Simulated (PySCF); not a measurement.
# NMR shielding calculation, with input and output: C$_{5}$H$_{6}$O$_{2}$

The run: NMR shielding calculation of C$_{5}$H$_{6}$O$_{2}$, SMILES C=COC(=O)C=C. Method and program: GIAO OPBE/pcSseg-1 NMR shielding, non-relativistic, IEF-PCM acetonitrile (PySCF 2.14.0).

The geometry comes from this level: GFN2-xTB. Figures and captions count atoms from 1; the log counts them from 0 in places.

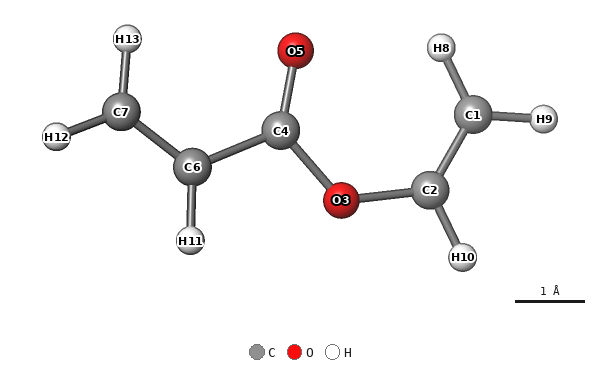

**Figure 1.** The structure as given in the input (ball-and-stick view, seen at a tilt; atoms are numbered from 1 in the order of the input).

## Input file
```
{"job": {"xc": "OPBE", "basis": "pcSseg-1", "solvent": "acetonitrile", "kind": "nmr", "pop": false}, "charge": 0, "multiplicity": 1}
C      2.626483    -0.072472     0.068110
C      1.754272    -0.934247    -0.422566
O      0.382349    -0.863148    -0.441937
C     -0.332728     0.159626     0.068919
O      0.122582     1.137028     0.604961
C     -1.775221    -0.104435    -0.130424
C     -2.691452     0.756517     0.288279
H      2.336287     0.847156     0.540719
H      3.677003    -0.289438    -0.002600
H      2.051427    -1.860571    -0.898092
H     -2.018384    -1.029314    -0.631017
H     -3.746004     0.587699     0.155077
H     -2.391002     1.666087     0.782842
```

The first line tells a small driver script what to run in PySCF; the rest is the geometry in Å.

Machine: 1 CPU thread, shared host.

Command:
```bash
OMP_NUM_THREADS=1 python <driver script> task.json out
```

## Log
```
coarse grid: 11328 points
cycle   1  E = -344.1301031516  dE =  1.002e+00  |g| = 9.109e-01  |ddm| = 3.316e+00
cycle   2  E = -343.5315059080  dE =  5.986e-01  |g| = 1.923e+00  |ddm| = 2.070e+00
cycle   3  E = -344.2511182001  dE = -7.196e-01  |g| = 4.539e-01  |ddm| = 1.691e+00
cycle   4  E = -344.2923492519  dE = -4.123e-02  |g| = 1.158e-01  |ddm| = 3.756e-01
cycle   5  E = -344.2941996497  dE = -1.850e-03  |g| = 5.325e-02  |ddm| = 9.607e-02
cycle   6  E = -344.2947810451  dE = -5.814e-04  |g| = 1.281e-02  |ddm| = 4.206e-02
cycle   7  E = -344.2948125644  dE = -3.152e-05  |g| = 6.258e-03  |ddm| = 1.490e-02
cycle   8  E = -344.2948220301  dE = -9.466e-06  |g| = 1.618e-03  |ddm| = 5.229e-03
final grid: 110688 points
cycle   9  E = -344.3534339304  dE = -1.512e-05  |g| = 3.249e-02  |ddm| = 5.164e-02
cycle  10  E = -344.3527643641  dE =  6.696e-04  |g| = 6.772e-02  |ddm| = 6.822e-02
cycle  11  E = -344.3536158865  dE = -8.515e-04  |g| = 7.766e-03  |ddm| = 4.844e-02
cycle  12  E = -344.3536270636  dE = -1.118e-05  |g| = 1.179e-03  |ddm| = 5.202e-03
cycle  13  E = -344.3536272591  dE = -1.955e-07  |g| = 6.022e-04  |ddm| = 1.158e-03
cycle  14  E = -344.3536273431  dE = -8.402e-08  |g| = 1.485e-04  |ddm| = 4.960e-04
cycle  15  E = -344.3536273485  dE = -5.400e-09  |g| = 5.040e-05  |ddm| = 1.546e-04
cycle  16  E = -344.3536273492  dE = -6.885e-10  |g| = 9.454e-06  |ddm| = 4.834e-05
```

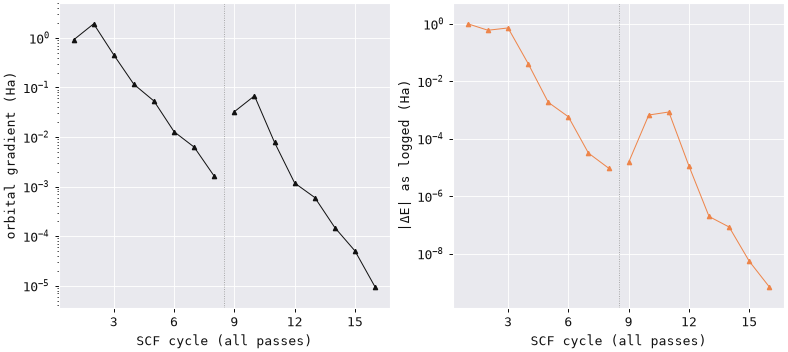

**Figure 2.** Convergence of the self-consistent field: orbital gradient and size of the energy change against the SCF cycle. The dotted line marks the change from a coarse to the final integration grid. The first 8 cycles use a coarse grid, the final grid takes over at cycle 9, and the field converges after 16 cycles in all.

```
converged SCF energy = -344.3536273492

GIAO shielding tensors (ppm)
atom      isotropic    diamagn.    paramagn.     s11        s22        s33       span
  0 C       84.111     257.253    -173.142    -13.983     97.866    168.449    182.433
  1 C       41.763     248.047    -206.284    -54.126     78.025    101.391    155.517
  2 O       78.345     402.180    -323.835    -92.223     85.617    241.641    333.864
  3 C       24.822     253.040    -228.219    -62.322     62.988     73.799    136.121
  4 O      -50.170     405.072    -455.242   -295.985   -166.294    311.768    607.753
  5 C       56.823     254.764    -197.941    -42.229     69.815    142.882    185.111
  6 C       51.619     252.797    -201.178    -63.555     41.575    176.837    240.391
  7 H       24.824      33.030      -8.206     20.734     24.546     29.192      8.459
  8 H       26.302      27.936      -1.634     24.797     25.793     28.316      3.518
  9 H       24.790      29.120      -4.330     21.262     25.694     27.414      6.152
 10 H       25.113      31.340      -6.227     23.408     23.448     28.483      5.075
 11 H       25.064      27.347      -2.283     22.407     25.077     27.708      5.301
 12 H       24.594      30.827      -6.234     21.130     24.377     28.275      7.144
```

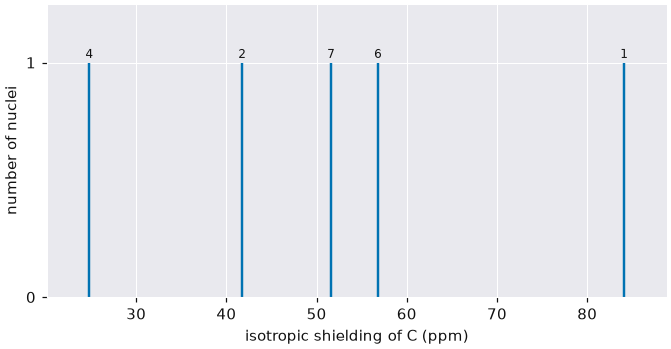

**Figure 3.** Isotropic shieldings of the carbon nuclei in this fixed geometry, labelled by atom number; shielding grows to the right, so chemical shift grows to the left. The least shielded is C4 (24.8 ppm), the most shielded C1 (84.1 ppm).

## Summary

```json
{"quantity": "outcome", "value": "converged"}
{"quantity": "total energy", "value": "−344.353627 hartree"}
{"quantity": "HOMO", "value": "−6.34 eV"}
{"quantity": "LUMO", "value": "−2.48 eV"}
{"quantity": "dipole moment", "value": "2.13 D"}
{"quantity": "isotropic shielding, C", "value": "24.8 to 84.1 ppm"}
{"quantity": "isotropic shielding, O", "value": "−50.2 to 78.3 ppm"}
{"quantity": "isotropic shielding, H", "value": "24.6 to 26.3 ppm"}
{"quantity": "wall time", "value": "16 s"}
{"quantity": "peak memory", "value": "0.85 GiB"}
```

Hardware used: one thread of Arm Neoverse N1. The machine was shared with other jobs.
